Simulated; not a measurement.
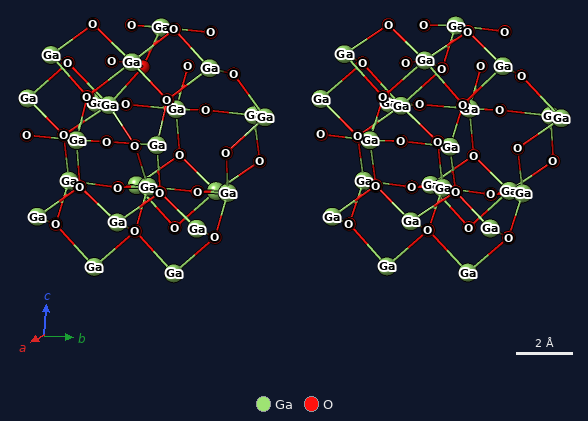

Two geometries of a defect cell of composition Ga$_{63}$O$_{96}$ (cell charge −2), drawn at one scale. One is the start of a relaxation, the other its converged end. Style: ball-and-stick. Shown: the atoms within 5.0 Å of the atom that moves most (axes of the cell of the calculation (origin shifted)), slightly off an axis.

Method: DFT, PBEsol, PAW, plane waves. (plane-wave cutoff 420 eV; k-point mesh 1 × 1 × 1; mesh shifted by (0.25, 0.25, 0.25); collinear spin; atoms relaxed in a fixed cell; force threshold 0.03 eV/Å; at most 80 steps)

Q: Which one is relaxed?

A: The left one is the relaxed one. The atom that moves furthest is an O atom (0.38 Å along [2 −2 −1]). By element the largest moves are O 0.38 Å, Ga 0.13 Å. The cell stays as it was. Among the contacts that change: Ga–O 2.116 → 1.934 Å, Ga–O 1.856 → 1.971 Å, Ga–O 2.039 → 1.927 Å, Ga–O 1.905 → 2.007 Å. Among the angles between lasting bonds that change: O–Ga–O 80.5° → 96.2°, O–Ga–O 79.8° → 94.9°, Ga–O–Ga 90.1° → 99.8°. Over 5 geometry steps the energy falls by 3.637 eV per cell of the calculation. Largest force component: 2.9 eV/Å at the start, 0.013 eV/Å at the end.

Limits of the set-up: the cell is charged, on a uniform background, and energies carry no finite-size correction.

Timing: the PBEsol relaxation behind this (159 atoms in its input) took 37 s of wall time on one NVIDIA GB300 GPU, with 8 threads of Arm Neoverse V2. The command was `dft run in.yaml --threads 8 --pin off --max-ram 118750MiB --runs-dir r --events-out ev --progress --plain --backend cuda --devices 0,`. The host was shared, so the time is rough. The program was a development build.
